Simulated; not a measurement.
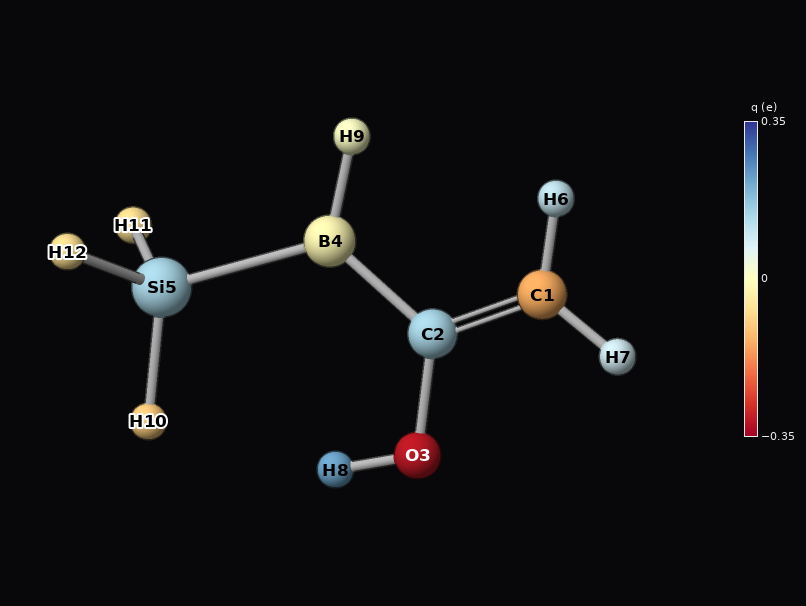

Atoms are coloured by their Mulliken charges. Computed geometry: PBE0-D4/def2-TZVP optimisation. No frequency run is at hand to confirm it as a minimum. Level of theory: RKS r2SCAN-D4/def2-TZVPP.

**Which atom carries the highest charge (most positive or least negative)?**

H8 (0.21 e).

**And the lowest?**

O3 (−0.31 e).

Give the Mulliken charges atom by atom.

```json
{"atom": "C1", "value (e)": "−0.14"}
{"atom": "C2", "value (e)": "0.14"}
{"atom": "O3", "value (e)": "−0.31"}
{"atom": "B4", "value (e)": "−0.02"}
{"atom": "Si5", "value (e)": "0.14"}
{"atom": "H6", "value (e)": "0.10"}
{"atom": "H7", "value (e)": "0.09"}
{"atom": "H8", "value (e)": "0.21"}
{"atom": "H9", "value (e)": "0.01"}
{"atom": "H10", "value (e)": "−0.10"}
{"atom": "H11", "value (e)": "−0.07"}
{"atom": "H12", "value (e)": "−0.07"}
```

Mulliken values depend strongly on the basis set and can even reverse the polarity of a bond.

The r2SCAN-D4/def2-TZVPP single point behind this (12 atoms in its input) took 4.7 s on 4 threads of Arm Neoverse V1. The command was `dft run in.yaml --threads 4 --pin off --events-out ev --progress --plain --max-ram 10444MiB`. The host was shared, and the program was a development build.
